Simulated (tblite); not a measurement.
**Run report: C5H14AlNS, geometry relaxation (part 1 of 3)**

The run: geometry relaxation of C5H14AlNS. Method and program: GFN2-xTB geometry optimisation, gas phase (tblite 0.8.0).

It belongs to a series of runs on one base structure; here: constitutional isomer.

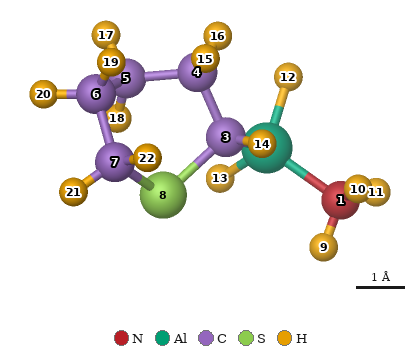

The input geometry (ball-and-stick view, seen at a tilt; atoms are numbered from 1 in the order of the input). Sticks mark near contacts. Bond lengths as drawn: Al–C 2.00 Å, Al–H 1.58 to 1.62 Å, Al–N 1.91 Å, C–C 1.50 to 1.52 Å, C–H 1.09 to 1.12 Å, C–S 1.81 to 1.82 Å and H–N 1.04 to 1.05 Å.

## Results in brief

| quantity | value |
| --- | --- |
| outcome | converged |
| total energy | −682.8057 eV |
| hardware | 1 CPU thread, shared host |
| wall time | 4.4 s |
| peak memory | 0.18 GiB |

## The input
```
{"job": {"kind": "relax", "xc": "GFN2-xTB", "basis": "xTB"}, "charge": 0, "multiplicity": 1}
N     -3.531700     0.632100     0.289300
Al    -2.169500    -0.558200    -0.327800
C     -0.436700     0.202100     0.304800
C      0.550800    -0.850200     0.702800
C      1.513300    -1.013200    -0.448900
C      2.641200    -0.046800    -0.221500
C      2.108300     1.365500    -0.434200
S      0.363900     1.249900    -0.933000
H     -3.559900     1.405400    -0.410900
H     -3.203100     1.012500     1.206100
H     -4.450200     0.154500     0.417200
H     -2.314500    -1.992300     0.402500
H     -2.213700    -0.726100    -1.894100
H     -0.611100     0.834000     1.199300
H      1.109600    -0.461800     1.586900
H      0.062300    -1.830300     0.921800
H      1.853200    -2.060100    -0.562900
H      0.994400    -0.755300    -1.407800
H      3.068200    -0.092500     0.802000
H      3.405100    -0.217100    -0.994200
H      2.702300     1.921500    -1.161000
H      2.107500     1.845600     0.561900
```

The first line tells a small driver script what to run in tblite; the rest is the geometry in Å.

Launch command:
```bash
OMP_NUM_THREADS=1 python <driver script> task.json out
```

## Log
```
step      E/eV     max force
  0    -681.39929    2.634
  1    -681.71128    1.873
  2    -681.96958    0.783
  3    -682.09143    0.801
  4    -682.16742    0.621
  5    -682.20405    0.451
  6    -682.23293    0.345
  7    -682.25396    0.314
  8    -682.27150    0.285
  9    -682.28765    0.285
 10    -682.30356    0.248
 11    -682.31813    0.254
 12    -682.33058    0.258
 13    -682.34104    0.311
 14    -682.35014    0.241
 15    -682.35749    0.201
 16    -682.36371    0.202
 17    -682.36940    0.184
 18    -682.37431    0.205
 19    -682.37853    0.145
 20    -682.38243    0.143
 21    -682.38615    0.170
 22    -682.38963    0.171
 23    -682.39288    0.167
 24    -682.39623    0.167
 25    -682.40019    0.159
 26    -682.40461    0.139
 27    -682.40875    0.158
 28    -682.41230    0.135
 29    -682.41555    0.125
 30    -682.41861    0.112
 31    -682.42142    0.117
 32    -682.42401    0.120
 33    -682.42664    0.125
 34    -682.42971    0.129
 35    -682.43321    0.180
 36    -682.43680    0.185
 37    -682.44020    0.126
 38    -682.44321    0.118
 39    -682.44579    0.102
 40    -682.44779    0.094
 41    -682.44906    0.083
 42    -682.44975    0.074
 43    -682.45052    0.063
 44    -682.45130    0.062
 45    -682.45203    0.060
 46    -682.45259    0.057
 47    -682.45319    0.059
 48    -682.45389    0.068
 49    -682.45494    0.087
 50    -682.45638    0.123
 51    -682.45803    0.120
 52    -682.45939    0.088
 53    -682.46045    0.074
 54    -682.46160    0.095
 55    -682.46308    0.096
 56    -682.46488    0.094
 57    -682.46679    0.105
 58    -682.46873    0.096
 59    -682.47105    0.140
 60    -682.47419    0.146
 61    -682.47774    0.163
 62    -682.47469    0.355
 63    -682.48238    0.139
 64    -682.48431    0.129
 65    -682.48998    0.164
 66    -682.49265    0.141
 67    -682.49987    0.130
 68    -682.50339    0.152
 69    -682.50630    0.138
 70    -682.50857    0.171
 71    -682.51119    0.190
 72    -682.51501    0.120
 73    -682.51884    0.133
 74    -682.52340    0.179
 75    -682.52983    0.224
 76    -682.53778    0.205
 77    -682.54626    0.218
 78    -682.55225    0.211
 79    -682.54912    0.409
 80    -682.56238    0.154
 81    -682.56632    0.146
 82    -682.57868    0.223
 83    -682.58446    0.229
 84    -682.59319    0.141
 85    -682.59688    0.137
 86    -682.60079    0.154
 87    -682.60409    0.159
 88    -682.60738    0.140
 89    -682.61080    0.127
 90    -682.61364    0.110
 91    -682.61651    0.119
 92    -682.61906    0.113
 93    -682.62112    0.118
 94    -682.62300    0.100
 95    -682.62484    0.110
 96    -682.62666    0.095
 97    -682.62820    0.101
 98    -682.62939    0.068
 99    -682.63036    0.080
100    -682.63136    0.081
101    -682.63257    0.083
102    -682.63417    0.090
103    -682.63596    0.116
104    -682.63756    0.093
105    -682.63872    0.075
106    -682.63969    0.073
107    -682.64069    0.076
108    -682.64213    0.108
109    -682.64396    0.110
110    -682.64598    0.100
111    -682.64758    0.090
112    -682.64888    0.063
113    -682.64981    0.065
114    -682.65103    0.083
115    -682.65225    0.089
116    -682.65363    0.088
117    -682.65504    0.090
118    -682.65657    0.076
119    -682.65827    0.086
120    -682.66004    0.082
121    -682.66151    0.087
122    -682.66279    0.113
123    -682.66416    0.091
124    -682.66581    0.087
125    -682.66662    0.076
126    -682.66757    0.082
127    -682.66870    0.069
128    -682.66988    0.059
129    -682.67080    0.051
130    -682.67149    0.055
131    -682.67210    0.055
132    -682.67276    0.053
133    -682.67363    0.068
134    -682.67459    0.078
135    -682.67574    0.074
136    -682.67708    0.063
137    -682.67859    0.080
138    -682.68031    0.092
139    -682.68217    0.110
140    -682.68398    0.098
141    -682.68554    0.129
142    -682.68724    0.118
143    -682.68944    0.146
144    -682.69097    0.137
145    -682.69266    0.072
146    -682.69357    0.049
147    -682.69428    0.067
148    -682.69498    0.081
149    -682.69561    0.066
150    -682.69617    0.052
151    -682.69666    0.048
152    -682.69724    0.055
153    -682.69808    0.065
154    -682.69918    0.084
155    -682.70042    0.072
156    -682.70060    0.115
157    -682.70178    0.052
158    -682.70221    0.050
159    -682.70331    0.107
160    -682.70415    0.056
161    -682.70494    0.050
162    -682.70591    0.064
163    -682.70664    0.059
164    -682.70765    0.052
165    -682.70863    0.047
166    -682.70917    0.045
167    -682.70962    0.049
168    -682.71002    0.082
169    -682.71083    0.083
170    -682.71221    0.073
171    -682.71341    0.084
172    -682.71504    0.091
173    -682.71664    0.075
174    -682.71812    0.064
175    -682.71919    0.063
176    -682.72028    0.073
177    -682.72132    0.084
178    -682.72253    0.085
179    -682.72388    0.083
180    -682.72559    0.071
181    -682.72661    0.092
182    -682.72792    0.088
183    -682.72901    0.105
184    -682.73067    0.105
185    -682.73296    0.097
186    -682.73609    0.104
187    -682.73821    0.118
188    -682.73997    0.083
189    -682.74130    0.104
190    -682.74253    0.078
191    -682.74347    0.079
192    -682.74415    0.083
193    -682.74465    0.039
194    -682.74501    0.045
195    -682.74537    0.043
196    -682.74580    0.056
197    -682.74614    0.049
198    -682.74652    0.038
199    -682.74684    0.038
200    -682.74717    0.039
201    -682.74750    0.039
202    -682.74792    0.049
203    -682.74840    0.044
204    -682.74898    0.042
205    -682.74944    0.047
206    -682.75014    0.058
207    -682.75104    0.073
208    -682.75244    0.107
209    -682.75406    0.115
210    -682.75580    0.134
211    -682.75732    0.135
212    -682.75978    0.137
213    -682.76148    0.082
214    -682.76309    0.223
215    -682.76460    0.076
216    -682.76595    0.061
217    -682.76725    0.084
218    -682.76801    0.072
219    -682.76896    0.076
220    -682.76985    0.063
221    -682.77058    0.050
222    -682.77111    0.053
223    -682.77153    0.062
224    -682.77165    0.095
225    -682.77227    0.054
226    -682.77266    0.044
227    -682.77325    0.062
228    -682.77383    0.050
229    -682.77453    0.063
230    -682.77528    0.061
231    -682.77626    0.071
232    -682.77731    0.084
233    -682.77873    0.082
234    -682.78035    0.067
235    -682.78194    0.071
236    -682.78344    0.073
237    -682.78513    0.084
238    -682.78732    0.108
239    -682.79013    0.135
240    -682.79321    0.146
241    -682.79593    0.132
242    -682.79809    0.107
243    -682.79976    0.076
244    -682.80125    0.094
245    -682.80223    0.066
246    -682.80293    0.047
247    -682.80334    0.034
248    -682.80357    0.038
249    -682.80379    0.030
250    -682.80395    0.028
251    -682.80410    0.024
252    -682.80426    0.026
253    -682.80443    0.036
254    -682.80458    0.039
255    -682.80475    0.030
256    -682.80491    0.024
257    -682.80505    0.025
258    -682.80513    0.022
259    -682.80519    0.016
260    -682.80524    0.014
261    -682.80530    0.018
262    -682.80536    0.023
263    -682.80543    0.020
264    -682.80549    0.016
265    -682.80555    0.016
266    -682.80559    0.013
267    -682.80562    0.011
268    -682.80564    0.014
269    -682.80566    0.012
270    -682.80568    0.010
271    -682.80569    0.008
```

## Trajectory as extended XYZ (Å, eV, eV/Å), 22 of the 272 frames kept, from step=0 to step=271
```
22
Properties=species:S:1:pos:R:3:forces:R:3 step=0 energy=-681.39929
N    -3.5317    0.6321    0.2893   -0.6550   0.6760   0.5230
Al   -2.1695   -0.5582   -0.3278    1.0970  -2.2110  -0.9190
C    -0.4367    0.2021    0.3048   -0.4960   0.9230   0.4990
C     0.5508   -0.8502    0.7028    0.1900  -0.7680   0.5600
C     1.5133   -1.0132   -0.4489    0.2560  -1.5940  -0.4300
C     2.6412   -0.0468   -0.2215    0.9480   0.0860  -0.8020
C     2.1083    1.3655   -0.4342   -0.2050  -0.0050   1.3400
S     0.3639    1.2499   -0.9330   -0.7430   2.0460  -0.8660
H    -3.5599    1.4054   -0.4109   -0.2850  -0.4960   0.6150
H    -3.2031    1.0125    1.2061   -0.4760  -0.1710  -0.6850
H    -4.4502    0.1545    0.4172    0.6620   0.7100  -0.1770
H    -2.3145   -1.9923    0.4025   -0.2750   0.5330   0.0610
H    -2.2137   -0.7261   -1.8941   -0.3420   0.3510   0.1480
H    -0.6111    0.8340    1.1993    0.1140   0.3310   0.0320
H     1.1096   -0.4618    1.5869   -0.2690  -0.8050  -0.2490
H     0.0623   -1.8303    0.9218    0.1250   0.6640   0.1370
H     1.8532   -2.0601   -0.5629    0.1210   0.3760   0.2700
H     0.9944   -0.7553   -1.4078    0.5180  -0.5950   0.6590
H     3.0682   -0.0925    0.8020   -0.0360  -0.4100  -0.6910
H     3.4051   -0.2171   -0.9942    0.1890  -0.1540   0.4340
H     2.7023    1.9215   -1.1610   -0.4810   0.1110   0.1350
H     2.1075    1.8456    0.5619    0.0410   0.3990  -0.5930
22
Properties=species:S:1:pos:R:3:forces:R:3 step=13 energy=-682.34104
N    -3.5156    0.6146    0.2694    0.0220  -0.0220  -0.0130
Al   -2.0625   -0.7063   -0.3962    0.1540   0.2600   0.0730
C    -0.4269    0.2966    0.3555    0.0520   0.1220  -0.0590
C     0.5533   -0.8399    0.7000   -0.0670  -0.0210  -0.0110
C     1.5494   -1.0805   -0.4312   -0.0110  -0.0850   0.0270
C     2.6535   -0.0333   -0.3041   -0.0140   0.0320  -0.0510
C     2.0852    1.3921   -0.3752   -0.0860  -0.0010   0.0200
S     0.3305    1.4401   -0.8910   -0.1020  -0.0710   0.1370
H    -3.5730    1.3859   -0.3971   -0.0130  -0.0660   0.0710
H    -3.2368    0.9972    1.1737   -0.0670  -0.0250  -0.0930
H    -4.4379    0.1930    0.3706    0.0680   0.0800  -0.0560
H    -2.3994   -1.9791    0.4255   -0.0170  -0.0670   0.0210
H    -2.3466   -0.6786   -1.9272   -0.0240   0.0130   0.0340
H    -0.5542    0.9364    1.2493    0.0200  -0.0890  -0.0570
H     1.1307   -0.6425    1.6136   -0.1820   0.0090  -0.0310
H    -0.0640   -1.7353    0.8812    0.1370  -0.0950  -0.0090
H     1.9810   -2.0806   -0.3702    0.0420  -0.0270   0.0780
H     1.0392   -0.9987   -1.3968    0.0170   0.0000   0.0510
H     3.1290   -0.1898    0.6705    0.0760   0.1130  -0.0880
H     3.4202   -0.1693   -1.0698   -0.0970  -0.0390  -0.0650
H     2.5769    1.9929   -1.1396    0.1090   0.0040   0.1020
H     2.1576    1.9046    0.5874   -0.0170  -0.0260  -0.0800
22
Properties=species:S:1:pos:R:3:forces:R:3 step=26 energy=-682.40461
N    -3.5192    0.6287    0.2455    0.0490  -0.0400  -0.0120
Al   -2.0518   -0.6615   -0.3736   -0.0200  -0.0830   0.0230
C    -0.4147    0.2988    0.3770    0.0570  -0.0630   0.0420
C     0.5402   -0.8613    0.7196    0.0730  -0.0310  -0.0200
C     1.5816   -1.1036   -0.3627    0.0300  -0.0140  -0.0730
C     2.6526   -0.0113   -0.3720   -0.0270  -0.0450   0.0150
C     2.0656    1.4044   -0.3668   -0.0850  -0.0570  -0.0290
S     0.3087    1.4328   -0.8782    0.0850  -0.0100  -0.0950
H    -3.5425    1.4030   -0.4153   -0.0190   0.0320  -0.0100
H    -3.3106    1.0022    1.1681   -0.0470   0.0320   0.0420
H    -4.4358    0.1911    0.2728   -0.0400   0.0290  -0.0320
H    -2.3818   -1.9670    0.4381    0.0140   0.1010  -0.0950
H    -2.3744   -0.5938   -1.9026    0.0290  -0.0070   0.0620
H    -0.5061    0.9206    1.2790   -0.0530   0.0990   0.0440
H     1.0467   -0.7005    1.6755    0.0360   0.0430   0.0110
H    -0.0674   -1.7744    0.8213   -0.0200  -0.0470   0.0680
H     2.0626   -2.0727   -0.2171    0.0450  -0.0140   0.0590
H     1.0774   -1.1375   -1.3313   -0.0700   0.0440  -0.0700
H     3.2771   -0.1272    0.5187    0.0460  -0.0090  -0.0420
H     3.2838   -0.1573   -1.2517   -0.0040   0.0570   0.0300
H     2.5904    2.0507   -1.0721   -0.0860   0.0050   0.0850
H     2.1072    1.8552    0.6260    0.0080  -0.0240  -0.0020
22
Properties=species:S:1:pos:R:3:forces:R:3 step=39 energy=-682.44579
N    -3.5408    0.6682    0.2350   -0.0230   0.0250   0.0070
Al   -2.0453   -0.6346   -0.3414    0.0450   0.0090  -0.0400
C    -0.3831    0.2696    0.4139   -0.0620   0.0130  -0.0170
C     0.5985   -0.8717    0.7641   -0.0450   0.0250   0.0540
C     1.6210   -1.1356   -0.3368   -0.0830  -0.0550   0.0150
C     2.6515   -0.0090   -0.4430   -0.0180  -0.0340  -0.0090
C     2.0027    1.3718   -0.3376    0.0570  -0.0100   0.0160
S     0.2847    1.3376   -0.9335   -0.0630  -0.0370   0.0370
H    -3.4945    1.4511   -0.4178    0.0240  -0.0180   0.0200
H    -3.4736    1.0389    1.1820    0.0030  -0.0170  -0.0330
H    -4.4537    0.2295    0.1321    0.0340   0.0060  -0.0280
H    -2.3923   -1.9627    0.3800   -0.0200  -0.0450   0.0450
H    -2.3398   -0.5251   -1.8713   -0.0010   0.0370   0.0080
H    -0.4433    0.9633    1.2704    0.0200  -0.1000  -0.0100
H     1.1172   -0.6704    1.7058    0.0730   0.0430  -0.0100
H     0.0111   -1.7937    0.9166   -0.0070   0.0560  -0.0130
H     2.1284   -2.0841   -0.1501    0.0720   0.0120   0.0290
H     1.0842   -1.2402   -1.2834   -0.0480   0.0480  -0.0470
H     3.3891   -0.1172    0.3575    0.0020   0.0390  -0.0120
H     3.1746   -0.0985   -1.3972    0.0030  -0.0020   0.0050
H     2.5243    2.1100   -0.9438    0.0390   0.0160   0.0200
H     1.9687    1.7219    0.6967   -0.0010  -0.0100  -0.0370
22
Properties=species:S:1:pos:R:3:forces:R:3 step=52 energy=-682.45939
N    -3.5219    0.6716    0.2135   -0.0020  -0.0030  -0.0080
Al   -2.0394   -0.6421   -0.3375    0.0170  -0.0350  -0.0500
C    -0.3860    0.2461    0.4325   -0.0100  -0.0580   0.0460
C     0.6292   -0.8585    0.7968    0.0290   0.0020   0.0030
C     1.6092   -1.1484   -0.3371    0.0060   0.0110   0.0100
C     2.6328   -0.0150   -0.4806   -0.0300  -0.0190   0.0010
C     1.9849    1.3602   -0.3314   -0.0410  -0.0160  -0.0190
S     0.2574    1.3357   -0.9070   -0.0190   0.0040   0.0240
H    -3.4164    1.4678   -0.4143    0.0310   0.0280   0.0050
H    -3.5257    1.0134    1.1715   -0.0040   0.0150   0.0300
H    -4.4256    0.2471    0.0228   -0.0330  -0.0150  -0.0190
H    -2.4131   -1.9712    0.3806   -0.0010   0.0010  -0.0170
H    -2.3279   -0.4584   -1.8615   -0.0010  -0.0450  -0.0210
H    -0.4858    0.9178    1.3002    0.0390   0.0250   0.0030
H     1.2030   -0.6036    1.6936   -0.0100   0.0480   0.0170
H     0.0608   -1.7727    1.0300    0.0080   0.0040  -0.0450
H     2.1409   -2.0850   -0.1522   -0.0300   0.0050   0.0100
H     1.0445   -1.2644   -1.2687   -0.0120   0.0310   0.0340
H     3.4008   -0.1137    0.2924    0.0040  -0.0320  -0.0210
H     3.1227   -0.0966   -1.4526   -0.0200   0.0140  -0.0100
H     2.5069    2.1228   -0.9067    0.0030  -0.0060   0.0130
H     1.9382    1.6665    0.7140    0.0760   0.0420   0.0130
```

Hardware: one thread of Arm Neoverse N1. The machine was shared with other jobs.
